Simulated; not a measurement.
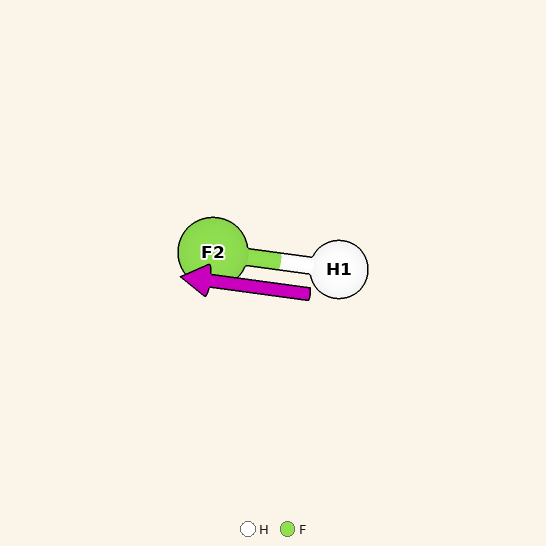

The arrows show one normal mode. Harmonic vibrations computed with RKS PBE0-D4/def2-TZVP at a stationary point of the same level.

What kind of motion is it?

Mostly F–H stretching.

At what wavenumber does it lie?

4153 cm⁻¹; it is mode 1 of 1 counted from the lowest.

Run time: the PBE0-D4/def2-TZVP vibrational analysis behind this (2 atoms in its input) needed 0.7 s on 4 threads (processor not recorded). The program was a development build.
